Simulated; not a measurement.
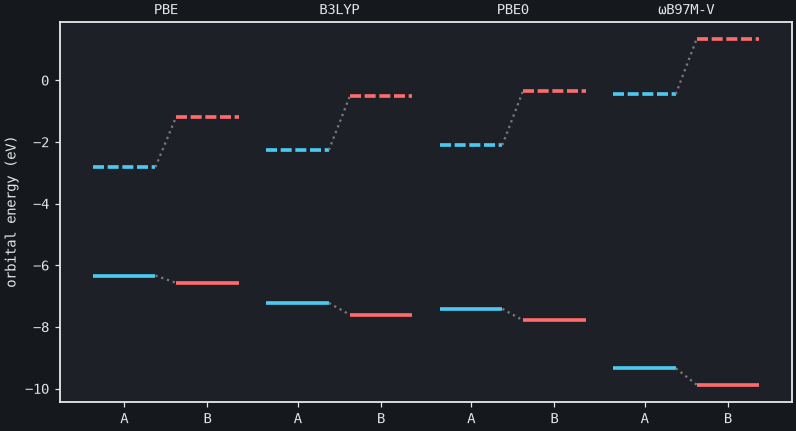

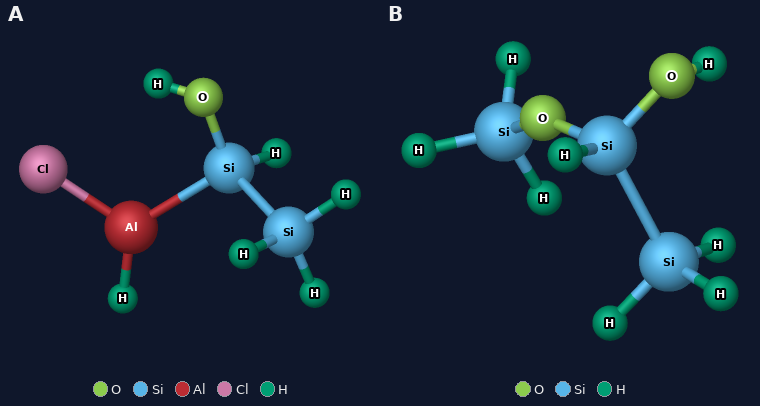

One change: A, AlSi₂H₆OCl (SMILES O[Si@@H]([SiH3])[AlH][Cl]), becomes B, Si₃H₈O₂ (SMILES O[Si@H]([SiH3])O[SiH3]). AlHCl (bound through Al) on Si is replaced by SiH₃O (bound through O). HOMO (solid) and LUMO (dashed) computed in def2-TZVPP at PBE0-D4/def2-TZVP geometries, both minima by their frequencies, gas phase. Empty levels above zero depend strongly on the basis.

**What does the change do to HOMO and LUMO?**

PBE: the HOMO falls by 0.24 eV, the LUMO rises by 1.64 eV, and the separation goes from 3.52 to 5.40 eV. B3LYP: the HOMO falls by 0.38 eV, the LUMO rises by 1.74 eV, and the separation goes from 4.96 to 7.08 eV. PBE0: the HOMO falls by 0.38 eV, the LUMO rises by 1.77 eV, and the separation goes from 5.31 to 7.46 eV. ωB97M-V: the HOMO falls by 0.53 eV, the LUMO rises by 1.79 eV, and the separation goes from 8.90 to 11.21 eV.

**Do the functionals agree on the effect?**

They agree on the direction for both levels; the HOMO shift lies between −0.53 and −0.24 eV and the LUMO shift between 1.64 and 1.79 eV, while the separations themselves differ by up to 5.8 eV between functionals.

Note: one conformer of each flexible molecule.
